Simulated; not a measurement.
## Geometry relaxation, with input and output: Al₂H₄Br₂

System: Al₂H₄Br₂, SMILES [AlH2-]1[Br+][AlH2-][Br+]1.
Method: RKS r2SCAN-D4/def2-SVP.

Figures and captions count atoms from 1; the log counts them from 0 in places.

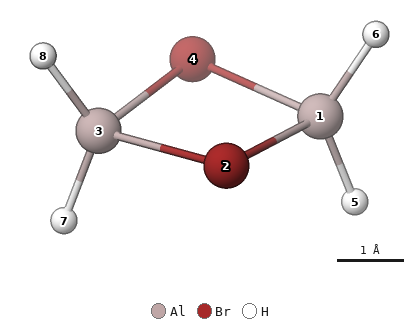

**Figure 1.** The structure as given in the input (ball-and-stick view, seen at a tilt; atoms are numbered from 1 in the order of the input). Sticks mark near contacts. Bond lengths as drawn: Al–Br 2.49 Å and Al–H 1.59 Å.

**Input**
```yaml
crystal:
  periodic: [false, false, false]
  atoms:
    - { symbol: Al, position_ang: [-0.759391, 1.502297, -0.280613] }
    - { symbol: Br, position_ang: [1.266947, 0.826041, 0.999] }
    - { symbol: Al, position_ang: [0.767361, -1.500842, 0.266292] }
    - { symbol: Br, position_ang: [-1.443635, -0.858127, -0.681941] }
    - { symbol: H, position_ang: [-0.270676, 2.101075, -1.668636] }
    - { symbol: H, position_ang: [-1.79094, 2.135334, 0.748549] }
    - { symbol: H, position_ang: [1.730867, -1.835906, -0.951649] }
    - { symbol: H, position_ang: [0.499468, -2.369852, 1.569007] }
basis:
  gaussian: { orbitals: def2-SVP }
hamiltonian:
  xc: r2scan
  dispersion: d4
output:
  forces: true
relax:
  f_tol: 0.003
  max_steps: 120
```

Run on 1 thread of Arm Neoverse V2, 24 GiB of memory available, shared host.

Launch command:
```bash
dft run input.yaml --threads 1 --pin off --max-ram 2560MiB --backend cpu --events-out ev --progress --plain --runs-dir out
```

**The program's output**
```
The last accepted step is kept in [file] (removed where the run ends without a failure and the disk answers)
Engine: dft, aarch64-unknown-linux-gnu
Functional definition: r2SCAN
  parameter k0 = 0.174
  parameter k1 = 0.065
  parameter a1 = 4.9479
  exchange = r2scan_x(k0 = k0, k1 = k1, a1 = a1)
  correlation = r2scan_c
1308 factors; their error is unknown
mean field evaluation 1: about -153331.5391 eV, gradient 1.6e1 eV
mean field evaluation 2: about -153332.2568 eV, gradient 8.7e0 eV
mean field evaluation 4: about -153332.5617 eV, gradient 4.3e-1 eV
mean field evaluation 8: about -153332.4225 eV, gradient 2.5e-2 eV
mean field -153332.42252338 eV, -5634.8625952853 hartree, gradient 1.2e-5 eV, S^2 0.000000; 0 other end points of the search recorded, 0 dependent functions left out
the calculation of the forces begins
reference -153332.42253615 eV, -5634.8625957545 hartree; 50, 50 occupied and 70, 70 virtual orbitals, 1308 factors
relax step   1: F+E_penalty+E_count = -153332.47741089 eV  Δ(F+E_penalty+E_count) = +0.000e0 eV  max|allowed force component| = 1.483e-1 eV/Å  Δτ_max = 0.0000 Å  (24 SCF iters, accepted)
these checks for a lower state are left out or cut short: starts, cluster_reference, orbital_swaps, neighbouring_geometries, increment
1308 factors; their error is unknown
mean field evaluation 16: about -153332.5675 eV, gradient 5.9e-3 eV
mean field -153332.42798875 eV, -5634.8627961342 hartree, gradient 1.3e-5 eV, S^2 0.000000; 0 other end points of the search recorded, 0 dependent functions left out
[... from here on the field's lines of each further geometry are left out, up to the last ...]
relax step   2: F+E_penalty+E_count = -153332.48298339 eV  Δ(F+E_penalty+E_count) = -5.573e-3 eV  max|allowed force component| = 5.079e-2 eV/Å  Δτ_max = 0.0279 Å  (27 SCF iters, accepted)
relax step   3: F+E_penalty+E_count = -153332.48423044 eV  Δ(F+E_penalty+E_count) = -1.247e-3 eV  max|allowed force component| = 6.547e-3 eV/Å  Δτ_max = 0.0130 Å  (28 SCF iters, accepted)
relax step   4: F+E_penalty+E_count = -153332.48426614 eV  Δ(F+E_penalty+E_count) = -3.570e-5 eV  max|allowed force component| = 4.028e-3 eV/Å  Δτ_max = 0.0030 Å  (21 SCF iters, accepted)
relax step   5: F+E_penalty+E_count = -153332.48455039 eV  Δ(F+E_penalty+E_count) = -2.843e-4 eV  max|allowed force component| = 1.232e-2 eV/Å  Δτ_max = 0.0232 Å  (28 SCF iters, accepted)
relax step   6: F+E_penalty+E_count = -153332.48498880 eV  Δ(F+E_penalty+E_count) = -4.384e-4 eV  max|allowed force component| = 4.498e-2 eV/Å  Δτ_max = 0.0860 Å  (27 SCF iters, accepted)
relax step   7: F+E_penalty+E_count = -153332.48518189 eV  Δ(F+E_penalty+E_count) = -1.931e-4 eV  max|allowed force component| = 2.481e-2 eV/Å  Δτ_max = 0.0021 Å  (20 SCF iters, accepted)
relax step   8: F+E_penalty+E_count = -153332.48529596 eV  Δ(F+E_penalty+E_count) = -1.141e-4 eV  max|allowed force component| = 1.093e-3 eV/Å  Δτ_max = 0.0081 Å  (29 SCF iters, accepted)
relax step   9: F+E_penalty+E_count = -153332.48534306 eV  Δ(F+E_penalty+E_count) = -4.710e-5 eV  max|allowed force component| = 1.036e-2 eV/Å  Δτ_max = 0.0283 Å  (27 SCF iters, accepted)
relax step  10: F+E_penalty+E_count = -153332.48534069 eV  Δ(F+E_penalty+E_count) = +2.366e-6 eV  max|allowed force component| = 1.282e-2 eV/Å  Δτ_max = 0.0486 Å  (27 SCF iters, rejected (line search))
relax step  11: F+E_penalty+E_count = -153332.48537441 eV  Δ(F+E_penalty+E_count) = -3.135e-5 eV  max|allowed force component| = 1.292e-2 eV/Å  Δτ_max = 0.0242 Å  (28 SCF iters, accepted)
relax step  12: F+E_penalty+E_count = -153332.48541416 eV  Δ(F+E_penalty+E_count) = -3.975e-5 eV  max|allowed force component| = 5.973e-3 eV/Å  Δτ_max = 0.0122 Å  (28 SCF iters, accepted)
relax step  13: F+E_penalty+E_count = -153332.48542998 eV  Δ(F+E_penalty+E_count) = -1.582e-5 eV  max|allowed force component| = 3.645e-3 eV/Å  Δτ_max = 0.0016 Å  (19 SCF iters, accepted)
relax step  14: F+E_penalty+E_count = -153332.48543461 eV  Δ(F+E_penalty+E_count) = -4.628e-6 eV  max|allowed force component| = 4.647e-4 eV/Å  Δτ_max = 0.0011 Å  (18 SCF iters, accepted)
relax step  15: F+E_penalty+E_count = -153332.48543600 eV  Δ(F+E_penalty+E_count) = -1.392e-6 eV  max|allowed force component| = 1.246e-3 eV/Å  Δτ_max = 0.0039 Å  (22 SCF iters, accepted)
the calculation of the forces begins
reference -153332.43050668 eV, -5634.8628886664 hartree; 50, 50 occupied and 70, 70 virtual orbitals, 1308 factors
relax step  16: F+E_penalty+E_count = -153332.48543675 eV  Δ(F+E_penalty+E_count) = -7.502e-7 eV  max|allowed force component| = 9.570e-4 eV/Å  Δτ_max = 0.0038 Å  (22 SCF iters, accepted)
```

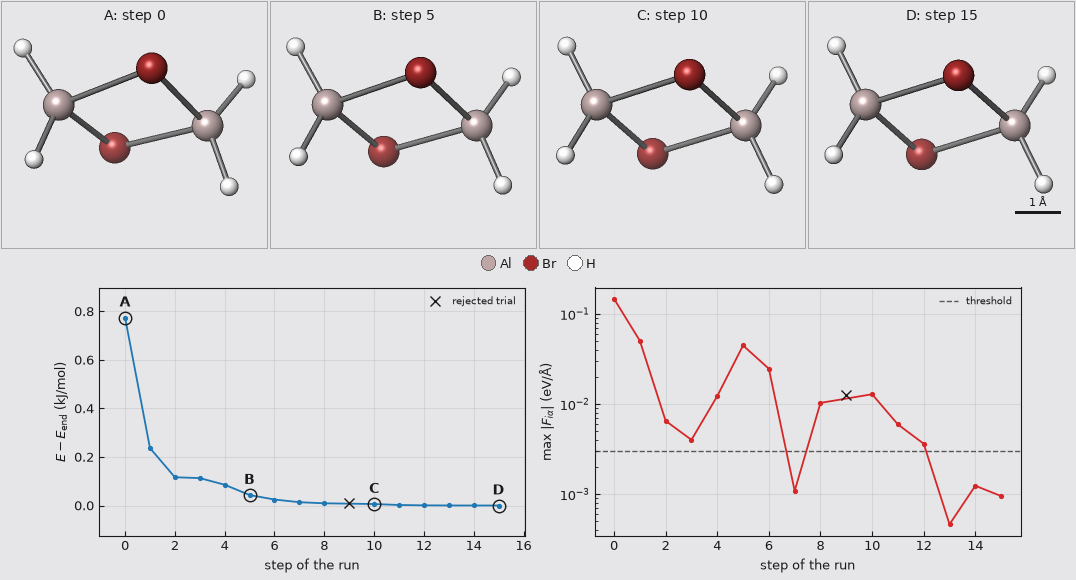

**Figure 2.** Frames of the relaxation (ball-and-stick view, seen at a tilt) above the curves, on which the letters mark them (the first geometry is step 0 here and step 1 in the log).

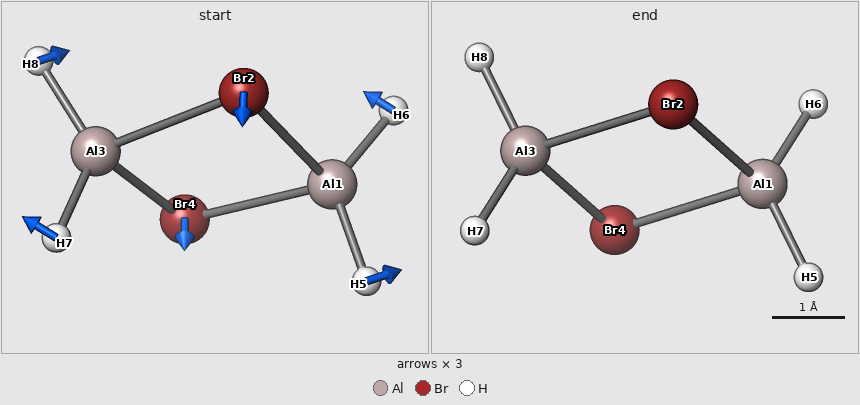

**Figure 3.** Before (left) and after (right) the relaxation, at one scale (ball-and-stick view, seen at a tilt). The blue arrows give the displacements, magnified 3 times. The energy falls by 0.77 kJ/mol in 15 geometry steps. The largest force component goes from 0.15 to 0.00096 eV/Å. The line search rejected the trial step at point 9 (counted from 0) and went back. The largest moves after the best rigid fit, 0.19 Å, are those of H5 and H7. By element the largest moves are H 0.19 Å, Br 0.18 Å, Al 0.01 Å. Among the contacts that change: Al1–Br2 2.490 → 2.477 Å, Al1–H5 1.589 → 1.577 Å. (Atoms are counted from 1 in the order of the input.)

```
1308 factors; their error is unknown
mean field -153332.43049393 eV, -5634.8628881978 hartree, gradient 6.5e-6 eV, S^2 0.000000; 1 other end points of the search recorded, 0 dependent functions left out
the calculation of the forces begins
reference -153332.43050668 eV, -5634.8628886664 hartree; 50, 50 occupied and 70, 70 virtual orbitals, 1308 factors
Total energy: -153332.48544950 eV, -5634.8649077777 hartree
Atom 0 at    -0.765323     1.505454    -0.274198 Å, force    -0.000373     0.000911    -0.000496 eV/Å
Atom 1 at     1.345493     0.836277     0.835932 Å, force    -0.000003    -0.000008    -0.000029 eV/Å
Atom 2 at     0.765389    -1.505430     0.274125 Å, force     0.000571    -0.000927    -0.000156 eV/Å
Atom 3 at    -1.346750    -0.836493    -0.833632 Å, force     0.000035     0.000017    -0.000006 eV/Å
Atom 4 at    -0.390867     2.242723    -1.616763 Å, force    -0.000221    -0.000514     0.000957 eV/Å
Atom 5 at    -1.763276     1.995710     0.843795 Å, force     0.000491    -0.000233    -0.000475 eV/Å
Atom 6 at     1.762846    -1.993584    -0.845271 Å, force    -0.000677     0.000376     0.000793 eV/Å
Atom 7 at     0.392490    -2.244638     1.616022 Å, force     0.000177     0.000379    -0.000588 eV/Å
Dipole moment:    -0.000048     0.000002     0.000143 e Å
```

**Trajectory as extended XYZ (Å, eV, eV/Å), 13 of the 16 frames kept, from step=1 to step=16**
```
8
Properties=species:S:1:pos:R:3:forces:R:3 step=1 energy=-153332.47741
Al   -0.7594    1.5023   -0.2806   -0.0207   0.0346  -0.0013
Br    1.2669    0.8260    0.9990   -0.1043  -0.0689  -0.0875
Al    0.7674   -1.5008    0.2663    0.0151  -0.0357   0.0115
Br   -1.4436   -0.8581   -0.6819    0.1231   0.0724   0.0536
H    -0.2707    2.1011   -1.6686   -0.0556  -0.0585   0.1483
H    -1.7909    2.1353    0.7485    0.1100  -0.0627  -0.1146
H     1.7309   -1.8359   -0.9516   -0.1007   0.0301   0.1322
H     0.4995   -2.3699    1.5690    0.0331   0.0887  -0.1422
8
Properties=species:S:1:pos:R:3:forces:R:3 step=2 energy=-153332.48298
Al   -0.7640    1.5100   -0.2808    0.0131  -0.0199  -0.0013
Br    1.2482    0.8135    0.9825    0.0491   0.0309   0.0325
Al    0.7707   -1.5088    0.2689   -0.0075   0.0209  -0.0087
Br   -1.4208   -0.8449   -0.6727   -0.0508  -0.0312  -0.0295
H    -0.2807    2.1075   -1.6590   -0.0117   0.0029   0.0160
H    -1.7889    2.1417    0.7390    0.0110  -0.0056  -0.0120
H     1.7285   -1.8446   -0.9392   -0.0071  -0.0063   0.0177
H     0.5070   -2.3745    1.5614    0.0039   0.0083  -0.0146
8
Properties=species:S:1:pos:R:3:forces:R:3 step=3 energy=-153332.48423
Al   -0.7587    1.5000   -0.2796   -0.0020   0.0003   0.0029
Br    1.2582    0.8196    0.9881    0.0000  -0.0012  -0.0065
Al    0.7659   -1.4987    0.2666   -0.0014  -0.0010   0.0032
Br   -1.4303   -0.8509   -0.6792    0.0054   0.0022  -0.0032
H    -0.2802    2.1032   -1.6554    0.0025  -0.0012  -0.0028
H    -1.7827    2.1317    0.7390   -0.0016  -0.0028   0.0053
H     1.7249   -1.8408   -0.9372    0.0009   0.0019  -0.0034
H     0.5029   -2.3641    1.5577   -0.0039   0.0018   0.0045
8
Properties=species:S:1:pos:R:3:forces:R:3 step=5 energy=-153332.48455
Al   -0.7598    1.5004   -0.2781    0.0001   0.0123  -0.0123
Br    1.2699    0.8218    0.9676    0.0051   0.0032   0.0029
Al    0.7653   -1.4994    0.2682    0.0114  -0.0102  -0.0083
Br   -1.4191   -0.8489   -0.7000   -0.0049  -0.0031  -0.0033
H    -0.2932    2.1203   -1.6516   -0.0037  -0.0024   0.0084
H    -1.7813    2.1143    0.7540   -0.0001  -0.0027   0.0028
H     1.7301   -1.8594   -0.9269   -0.0053   0.0008   0.0079
H     0.4879   -2.3492    1.5669   -0.0026   0.0022   0.0019
8
Properties=species:S:1:pos:R:3:forces:R:3 step=6 energy=-153332.48499
Al   -0.7633    1.5043   -0.2764   -0.0080   0.0375  -0.0241
Br    1.3086    0.8293    0.9005    0.0033   0.0018  -0.0003
Al    0.7661   -1.5038    0.2714    0.0278  -0.0339  -0.0114
Br   -1.3823   -0.8426   -0.7682   -0.0013  -0.0015  -0.0032
H    -0.3439    2.1884   -1.6381   -0.0132  -0.0237   0.0450
H    -1.7752    2.0559    0.8027    0.0193  -0.0117  -0.0195
H     1.7513   -1.9328   -0.8876   -0.0330   0.0153   0.0379
H     0.4386   -2.2986    1.5957    0.0052   0.0161  -0.0245
8
Properties=species:S:1:pos:R:3:forces:R:3 step=7 energy=-153332.48518
Al   -0.7632    1.5040   -0.2762   -0.0037   0.0222  -0.0158
Br    1.3095    0.8296    0.8996    0.0017   0.0011   0.0007
Al    0.7659   -1.5035    0.2715    0.0171  -0.0197  -0.0083
Br   -1.3820   -0.8427   -0.7695   -0.0013  -0.0011  -0.0012
H    -0.3440    2.1870   -1.6365   -0.0079  -0.0121   0.0248
H    -1.7743    2.0546    0.8026    0.0098  -0.0064  -0.0093
H     1.7499   -1.9317   -0.8864   -0.0178   0.0074   0.0213
H     0.4382   -2.2972    1.5951    0.0021   0.0086  -0.0121
8
Properties=species:S:1:pos:R:3:forces:R:3 step=9 energy=-153332.48534
Al   -0.7647    1.5048   -0.2745    0.0032  -0.0012  -0.0043
Br    1.3281    0.8335    0.8693   -0.0104  -0.0051   0.0000
Al    0.7653   -1.5047    0.2735    0.0017   0.0020  -0.0048
Br   -1.3659   -0.8403   -0.8014    0.0050   0.0042   0.0096
H    -0.3653    2.2110   -1.6263   -0.0010   0.0032  -0.0014
H    -1.7700    2.0290    0.8213    0.0018  -0.0041   0.0014
H     1.7546   -1.9588   -0.8669    0.0020  -0.0030  -0.0003
H     0.4179   -2.2745    1.6050   -0.0025   0.0041  -0.0001
8
Properties=species:S:1:pos:R:3:forces:R:3 step=10 energy=-153332.48534 accepted=F
Al   -0.7669    1.5086   -0.2749    0.0027  -0.0093   0.0052
Br    1.3461    0.8360    0.8324   -0.0035  -0.0026  -0.0036
Al    0.7671   -1.5086    0.2746   -0.0065   0.0087   0.0019
Br   -1.3442   -0.8356   -0.8359    0.0047   0.0029   0.0015
H    -0.3944    2.2490   -1.6172   -0.0029  -0.0060   0.0103
H    -1.7646    1.9956    0.8461    0.0090  -0.0037  -0.0111
H     1.7657   -1.9999   -0.8435   -0.0078   0.0040   0.0086
H     0.3913   -2.2450    1.6184    0.0042   0.0060  -0.0128
8
Properties=species:S:1:pos:R:3:forces:R:3 step=11 energy=-153332.48537
Al   -0.7638    1.5042   -0.2754   -0.0059   0.0030   0.0064
Br    1.3375    0.8355    0.8543   -0.0082  -0.0061  -0.0108
Al    0.7655   -1.5039    0.2724   -0.0020  -0.0045   0.0078
Br   -1.3581   -0.8393   -0.8173    0.0129   0.0070   0.0024
H    -0.3790    2.2288   -1.6220    0.0015  -0.0032   0.0008
H    -1.7650    2.0087    0.8336    0.0019   0.0000  -0.0031
H     1.7598   -1.9781   -0.8558   -0.0017   0.0031  -0.0003
H     0.4032   -2.2560    1.6102    0.0016   0.0006  -0.0032
8
Properties=species:S:1:pos:R:3:forces:R:3 step=12 energy=-153332.48541
Al   -0.7658    1.5070   -0.2750    0.0013  -0.0060   0.0038
Br    1.3405    0.8350    0.8428    0.0023   0.0011  -0.0004
Al    0.7665   -1.5069    0.2738   -0.0044   0.0054   0.0018
Br   -1.3500   -0.8367   -0.8257   -0.0008  -0.0008  -0.0023
H    -0.3863    2.2383   -1.6196   -0.0010  -0.0011   0.0027
H    -1.7652    2.0031    0.8394    0.0023   0.0002  -0.0039
H     1.7625   -1.9884   -0.8499   -0.0018   0.0006   0.0024
H     0.3978   -2.2514    1.6142    0.0021   0.0006  -0.0040
8
Properties=species:S:1:pos:R:3:forces:R:3 step=13 energy=-153332.48543
Al   -0.7654    1.5060   -0.2747    0.0006  -0.0036   0.0028
Br    1.3415    0.8356    0.8433   -0.0030  -0.0020  -0.0021
Al    0.7658   -1.5059    0.2738   -0.0029   0.0032   0.0016
Br   -1.3509   -0.8373   -0.8264    0.0032   0.0021   0.0018
H    -0.3857    2.2369   -1.6192   -0.0003   0.0000   0.0003
H    -1.7649    2.0030    0.8392    0.0018  -0.0009  -0.0022
H     1.7617   -1.9870   -0.8500   -0.0002  -0.0001   0.0004
H     0.3979   -2.2512    1.6139    0.0008   0.0013  -0.0025
8
Properties=species:S:1:pos:R:3:forces:R:3 step=15 energy=-153332.48544
Al   -0.7652    1.5054   -0.2743   -0.0005   0.0012  -0.0004
Br    1.3436    0.8359    0.8392    0.0001   0.0000  -0.0001
Al    0.7654   -1.5054    0.2740    0.0007  -0.0012   0.0000
Br   -1.3486   -0.8368   -0.8303    0.0001   0.0000  -0.0001
H    -0.3885    2.2400   -1.6178   -0.0002  -0.0007   0.0010
H    -1.7639    1.9988    0.8417    0.0005  -0.0003  -0.0005
H     1.7622   -1.9905   -0.8473   -0.0008   0.0005   0.0008
H     0.3949   -2.2474    1.6150    0.0001   0.0005  -0.0006
8
Properties=species:S:1:pos:R:3:forces:R:3 step=16 energy=-153332.48544
Al   -0.7653    1.5055   -0.2742   -0.0004   0.0009  -0.0005
Br    1.3455    0.8363    0.8359    0.0000   0.0000   0.0000
Al    0.7654   -1.5054    0.2741    0.0006  -0.0009  -0.0002
Br   -1.3467   -0.8365   -0.8336    0.0000   0.0000   0.0000
H    -0.3909    2.2427   -1.6168   -0.0002  -0.0005   0.0010
H    -1.7633    1.9957    0.8438    0.0005  -0.0002  -0.0005
H     1.7628   -1.9936   -0.8453   -0.0007   0.0004   0.0008
H     0.3925   -2.2446    1.6160    0.0002   0.0004  -0.0006
```

**Results in brief**

```json
{"quantity": "outcome", "value": "converged"}
{"quantity": "total energy", "value": "−153332.4854 eV"}
{"quantity": "mean-field energy", "value": "−153332.4305 eV"}
{"quantity": "largest force (length of the vector) at the end", "value": "0.001 eV/Å"}
{"quantity": "wall time", "value": "2.8 min"}
{"quantity": "peak memory", "value": "0.2 GiB"}
```
